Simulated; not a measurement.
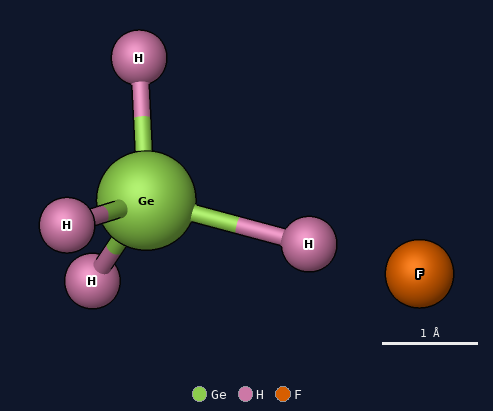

*The input geometry (ball-and-stick view, seen at a tilt). Sticks mark near contacts.*

Geometry relaxation of GeH4F (part 1 of 2)

- system: GeH4F, multiplicity 2
- method: UKS r2SCAN-D4/def2-SVPD

The input holds or restrains some coordinates. It belongs to a series of runs on one base structure; here: pulled along the bonds that form and break, towards end A.

**What the program printed**
```
The last accepted step is kept in [file] (removed where the run ends without a failure and the disk answers)
Engine: dft, aarch64-unknown-linux-gnu
Functional definition: r2SCAN
  parameter k0 = 0.174
  parameter k1 = 0.065
  parameter a1 = 4.9479
  exchange = r2scan_x(k0 = k0, k1 = k1, a1 = a1)
  correlation = r2scan_c
850 factors; their error is unknown
mean field evaluation 1: about -59285.4437 eV, gradient 2.6e1 eV
mean field evaluation 2: about -59258.8214 eV, gradient 8.2e1 eV
mean field evaluation 4: about -59287.5976 eV, gradient 4.5e0 eV
mean field evaluation 8: about -59287.6595 eV, gradient 1.1e-1 eV
mean field evaluation 16: about -59287.6361 eV, gradient 7.3e-5 eV
mean field -59287.63614583 eV, -2178.7804417560 hartree, gradient 7.3e-5 eV, S^2 0.755154; 0 other end points of the search recorded, 0 dependent functions left out
the calculation of the forces begins
reference -59287.63615935 eV, -2178.7804422530 hartree; 23, 22 occupied and 70, 71 virtual orbitals, 850 factors
relax step   1: F+E_penalty+E_count = -59287.64877595 eV  Δ(F+E_penalty+E_count) = +0.000e0 eV  max|allowed force component| = 3.092e0 eV/Å  E_restraint = 13.08750000 eV  max|allowed force component, restraints' pulls added| = 3.141e1 eV/Å  Δτ_max = 0.0000 Å  (31 SCF iters, accepted)
  distance H 1 - F 5 = 1.2200 Å
  distance Ge 0 - H 1 = 1.8000 Å
these checks for a lower state are left out or cut short: starts, cluster_reference, orbital_swaps, neighbouring_geometries, increment
850 factors; their error is unknown
mean field -59286.89585559 eV, -2178.7532365915 hartree, gradient 2.1e-5 eV, S^2 0.756387; 0 other end points of the search recorded, 0 dependent functions left out
[... from here on the field's lines of each further geometry are left out, up to the last ...]
relax step   2: F+E_penalty+E_count = -59286.90798783 eV  Δ(F+E_penalty+E_count) = +7.408e-1 eV  max|allowed force component| = 1.472e0 eV/Å  E_restraint = 4.55646946 eV  max|allowed force component, restraints' pulls added| = 1.685e1 eV/Å  Δτ_max = 0.1948 Å  (41 SCF iters, accepted)
relax step   3: F+E_penalty+E_count = -59286.51337851 eV  Δ(F+E_penalty+E_count) = +3.946e-1 eV  max|allowed force component| = 1.816e0 eV/Å  E_restraint = 0.61891806 eV  max|allowed force component, restraints' pulls added| = 5.165e0 eV/Å  Δτ_max = 0.1949 Å  (55 SCF iters, accepted)
relax step   4: F+E_penalty+E_count = -59286.42728959 eV  Δ(F+E_penalty+E_count) = +8.609e-2 eV  max|allowed force component| = 7.314e-1 eV/Å  E_restraint = 0.00921229 eV  max|allowed force component, restraints' pulls added| = 4.335e-1 eV/Å  Δτ_max = 0.1964 Å  (62 SCF iters, accepted)
relax step   5: F+E_penalty+E_count = -59286.42989739 eV  Δ(F+E_penalty+E_count) = -2.608e-3 eV  max|allowed force component| = 6.230e-1 eV/Å  E_restraint = 0.00541479 eV  max|allowed force component, restraints' pulls added| = 2.068e-2 eV/Å  Δτ_max = 0.1030 Å  (55 SCF iters, accepted)
relax step   6: F+E_penalty+E_count = -59286.40826640 eV  Δ(F+E_penalty+E_count) = +2.163e-2 eV  max|allowed force component| = 5.353e-1 eV/Å  E_restraint = 0.02905567 eV  max|allowed force component, restraints' pulls added| = 1.612e0 eV/Å  Δτ_max = 0.1952 Å  (94 SCF iters, rejected (line search))
relax step   7: F+E_penalty+E_count = -59286.43238985 eV  Δ(F+E_penalty+E_count) = -2.492e-3 eV  max|allowed force component| = 6.084e-1 eV/Å  E_restraint = 0.00694678 eV  max|allowed force component, restraints' pulls added| = 1.170e-1 eV/Å  Δτ_max = 0.0232 Å  (95 SCF iters, accepted)
relax step   8: F+E_penalty+E_count = -59286.43290335 eV  Δ(F+E_penalty+E_count) = -5.135e-4 eV  max|allowed force component| = 5.751e-1 eV/Å  E_restraint = 0.00316896 eV  max|allowed force component, restraints' pulls added| = 2.655e-1 eV/Å  Δτ_max = 0.0975 Å  (57 SCF iters, accepted)
relax step   9: F+E_penalty+E_count = -59286.42573921 eV  Δ(F+E_penalty+E_count) = +7.164e-3 eV  max|allowed force component| = 5.510e-1 eV/Å  E_restraint = 0.01217560 eV  max|allowed force component, restraints' pulls added| = 1.092e0 eV/Å  Δτ_max = 0.1443 Å  (61 SCF iters, rejected (line search))
relax step  10: F+E_penalty+E_count = -59286.44044247 eV  Δ(F+E_penalty+E_count) = -7.539e-3 eV  max|allowed force component| = 5.758e-1 eV/Å  E_restraint = 0.00367478 eV  max|allowed force component, restraints' pulls added| = 2.205e-1 eV/Å  Δτ_max = 0.0721 Å  (57 SCF iters, accepted)
relax step  11: F+E_penalty+E_count = -59286.44707832 eV  Δ(F+E_penalty+E_count) = -6.636e-3 eV  max|allowed force component| = 5.711e-1 eV/Å  E_restraint = 0.00242239 eV  max|allowed force component, restraints' pulls added| = 2.480e-1 eV/Å  Δτ_max = 0.0719 Å  (62 SCF iters, accepted)
relax step  12: F+E_penalty+E_count = -59286.45690186 eV  Δ(F+E_penalty+E_count) = -9.824e-3 eV  max|allowed force component| = 5.736e-1 eV/Å  E_restraint = 0.00052066 eV  max|allowed force component, restraints' pulls added| = 4.474e-1 eV/Å  Δτ_max = 0.1092 Å  (61 SCF iters, accepted)
relax step  13: F+E_penalty+E_count = -59286.48835587 eV  Δ(F+E_penalty+E_count) = -3.145e-2 eV  max|allowed force component| = 5.859e-1 eV/Å  E_restraint = 0.00273301 eV  max|allowed force component, restraints' pulls added| = 2.513e-1 eV/Å  Δτ_max = 0.1651 Å  (52 SCF iters, accepted)
relax step  14: F+E_penalty+E_count = -59286.51685902 eV  Δ(F+E_penalty+E_count) = -2.850e-2 eV  max|allowed force component| = 5.880e-1 eV/Å  E_restraint = 0.00354867 eV  max|allowed force component, restraints' pulls added| = 8.271e-1 eV/Å  Δτ_max = 0.1956 Å  (63 SCF iters, accepted)
relax step  15: F+E_penalty+E_count = -59286.60498638 eV  Δ(F+E_penalty+E_count) = -8.813e-2 eV  max|allowed force component| = 6.951e-1 eV/Å  E_restraint = 0.03406483 eV  max|allowed force component, restraints' pulls added| = 8.611e-1 eV/Å  Δτ_max = 0.1972 Å  (45 SCF iters, accepted)
relax step  16: F+E_penalty+E_count = -59286.64528944 eV  Δ(F+E_penalty+E_count) = -4.030e-2 eV  max|allowed force component| = 6.671e-1 eV/Å  E_restraint = 0.01423204 eV  max|allowed force component, restraints' pulls added| = 1.338e0 eV/Å  Δτ_max = 0.1946 Å  (48 SCF iters, accepted)
relax step  17: F+E_penalty+E_count = -59286.76410918 eV  Δ(F+E_penalty+E_count) = -1.188e-1 eV  max|allowed force component| = 7.377e-1 eV/Å  E_restraint = 0.01361188 eV  max|allowed force component, restraints' pulls added| = 1.281e0 eV/Å  Δτ_max = 0.1946 Å  (43 SCF iters, accepted)
relax step  18: F+E_penalty+E_count = -59286.96047478 eV  Δ(F+E_penalty+E_count) = -1.964e-1 eV  max|allowed force component| = 1.198e0 eV/Å  E_restraint = 0.01409618 eV  max|allowed force component, restraints' pulls added| = 1.727e0 eV/Å  Δτ_max = 0.1198 Å  (41 SCF iters, accepted)
relax step  19: F+E_penalty+E_count = -59287.25546606 eV  Δ(F+E_penalty+E_count) = -2.950e-1 eV  max|allowed force component| = 1.416e0 eV/Å  E_restraint = 0.02272281 eV  max|allowed force component, restraints' pulls added| = 1.959e0 eV/Å  Δτ_max = 0.1235 Å  (39 SCF iters, accepted)
relax step  20: F+E_penalty+E_count = -59287.48400588 eV  Δ(F+E_penalty+E_count) = -2.285e-1 eV  max|allowed force component| = 7.053e-1 eV/Å  E_restraint = 0.00723069 eV  max|allowed force component, restraints' pulls added| = 6.516e-1 eV/Å  Δτ_max = 0.1645 Å  (38 SCF iters, accepted)
relax step  21: F+E_penalty+E_count = -59287.46134027 eV  Δ(F+E_penalty+E_count) = +2.267e-2 eV  max|allowed force component| = 1.622e0 eV/Å  E_restraint = 0.01736129 eV  max|allowed force component, restraints' pulls added| = 1.157e0 eV/Å  Δτ_max = 0.1190 Å  (35 SCF iters, rejected (line search))
relax step  22: F+E_penalty+E_count = -59287.51395060 eV  Δ(F+E_penalty+E_count) = -2.994e-2 eV  max|allowed force component| = 8.541e-1 eV/Å  E_restraint = 0.01658366 eV  max|allowed force component, restraints' pulls added| = 8.142e-2 eV/Å  Δτ_max = 0.0522 Å  (35 SCF iters, accepted)
the calculation of the forces begins
reference -59287.49949554 eV, -2178.7754199505 hartree; 23, 22 occupied and 70, 71 virtual orbitals, 850 factors
relax step  23: F+E_penalty+E_count = -59287.51470495 eV  Δ(F+E_penalty+E_count) = -7.543e-4 eV  max|allowed force component| = 8.856e-1 eV/Å  E_restraint = 0.01661089 eV  max|allowed force component, restraints' pulls added| = 1.171e-1 eV/Å  Δτ_max = 0.0573 Å  (35 SCF iters, accepted)
  distance H 1 - F 5 = 2.1532 Å
  distance Ge 0 - H 1 = 1.5481 Å
850 factors; their error is unknown
mean field evaluation 256: about -59287.4896 eV, gradient 3.6e0 eV
```

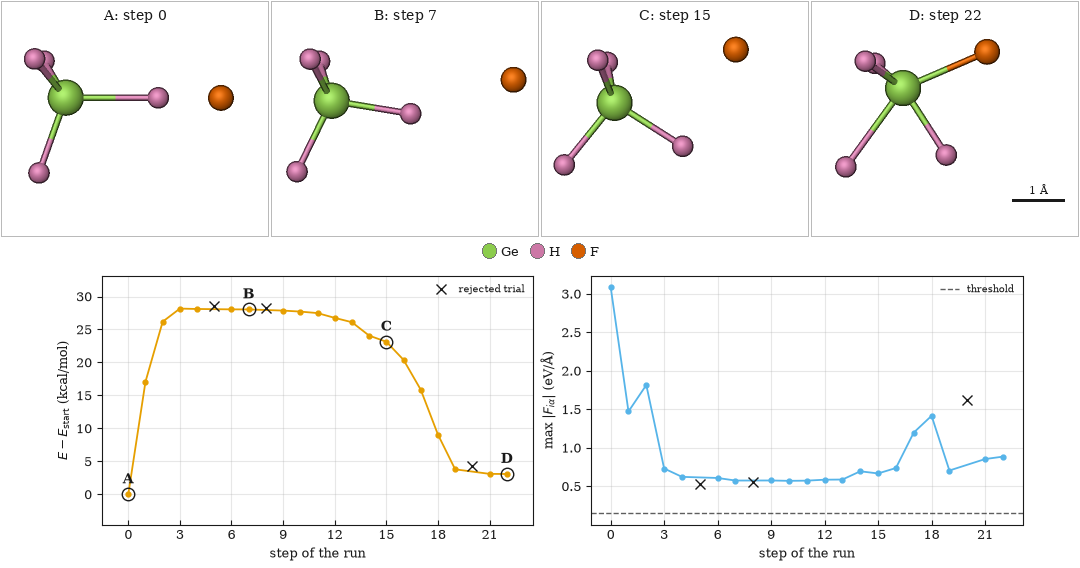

*Frames of the restrained relaxation (ball-and-stick view, seen at a tilt) above the curves, on which the letters mark them (the first geometry is step 0 here and step 1 in the log).*

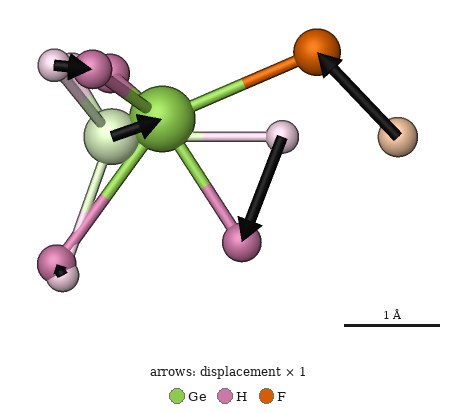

*Start (faint) and end (solid) with the displacements as black arrows, at true length (ball-and-stick view, seen at a tilt). The two geometries are laid on each other by the best rigid fit.*

The atom that moves furthest after the best rigid fit is F6 (1.24 Å). By element the largest moves are F 1.24 Å, H 1.19 Å, Ge 0.56 Å. Among the contacts that change: Ge1–F6 3.020 → 1.779 Å, Ge1–H3 1.550 → 1.890 Å, Ge1–H2 1.800 → 1.548 Å, Ge1–H4 1.549 → 1.525 Å. New bonds form: Ge1–F6 (3.02 → 1.78 Å). Among the angles that change: H2–Ge1–H3 109.5° → 69.0°, H3–Ge1–H4 109.5° → 91.0°, H2–Ge1–H4 109.5° → 120.3°. The energy rises by 3.09 kcal/mol in 22 geometry steps. Largest force component: 3.1 eV/Å at the start, 0.89 eV/Å at the end. The line search rejected the trial steps at points 5, 8, 20 (counted from 0) and went back. (Atoms are counted from 1 in the order of the input.)

```
mean field -59287.49948279 eV, -2178.7754194820 hartree, gradient 2.1e-5 eV, S^2 0.761086; 1 other end points of the search recorded, 0 dependent functions left out
the calculation of the forces begins
reference -59287.49949554 eV, -2178.7754199505 hartree; 23, 22 occupied and 70, 71 virtual orbitals, 850 factors
Total energy: -59287.51471770 eV, -2178.7759793545 hartree
Atom 0 at    -0.187149     0.000009     0.552046 Å, force     0.158146    -0.000253     0.083609 eV/Å
Atom 1 at     1.193795    -0.000024     1.251861 Å, force     0.716140     0.000022    -0.580744 eV/Å
Atom 2 at     1.215410    -0.000006    -0.714879 Å, force    -0.007428     0.000013     0.029500 eV/Å
Atom 3 at    -0.753430     1.289098    -0.034296 Å, force     0.009349     0.029975    -0.022524 eV/Å
Atom 4 at    -0.753435    -1.289085    -0.034321 Å, force     0.009390    -0.029757    -0.022412 eV/Å
Atom 5 at    -0.713591     0.000008     2.250989 Å, force    -0.885598     0.000000     0.512571 eV/Å
Dipole moment:     0.180072     0.000006    -0.502493 e Å
```

**Trajectory as extended XYZ (Å, eV, eV/Å), 23 frames, from step=1 to step=23**
```
6
Properties=species:S:1:pos:R:3:forces:R:3 step=1 energy=-59287.64878
Ge    0.0000    0.0000    0.0000    0.0178   0.0000  -1.0843
H     0.0000    0.0000    1.8000    0.0002   0.0000   3.0916
H     1.4616    0.0000   -0.5162   -0.1939   0.0000   0.3240
H    -0.7300    1.2648   -0.5162    0.0880  -0.1526   0.3179
H    -0.7300   -1.2648   -0.5162    0.0880   0.1526   0.3179
F     0.0000    0.0000    3.0200   -0.0001   0.0000  -2.9671
6
Properties=species:S:1:pos:R:3:forces:R:3 step=2 energy=-59286.90799
Ge    0.0003    0.0000   -0.0053    0.0063   0.0000  -0.6150
H     0.0000    0.0000    1.6052    0.0002   0.0000   1.3991
H     1.4591    0.0000   -0.5019   -0.1255   0.0000   0.2309
H    -0.7289    1.2629   -0.5020    0.0595  -0.1025   0.2285
H    -0.7289   -1.2629   -0.5020    0.0595   0.1025   0.2285
F     0.0000    0.0000    3.1774    0.0000   0.0000  -1.4720
6
Properties=species:S:1:pos:R:3:forces:R:3 step=3 energy=-59286.51338
Ge    0.0003    0.0000   -0.0503    0.0032   0.0000  -1.0161
H     0.0001    0.0000    1.4490    0.0000   0.0000   1.8160
H     1.4597    0.0000   -0.4998    0.0267   0.0000  -0.0202
H    -0.7292    1.2635   -0.4999   -0.0150   0.0267  -0.0216
H    -0.7292   -1.2635   -0.4999   -0.0150  -0.0267  -0.0216
F     0.0000    0.0000    3.3723    0.0001   0.0000  -0.7366
```

Run time: the r2SCAN-D4/def2-SVPD relaxation behind this (6 atoms in its input) needed 78 s of wall time on 4 threads of Arm Neoverse V1, with a peak memory of 0.23 GiB. Command: `dft run input.yaml --threads 4 --pin off --max-ram 5120MiB --backend cpu --events-out ev --progress --plain --runs-dir out`. The host was shared, and the program was a development build.
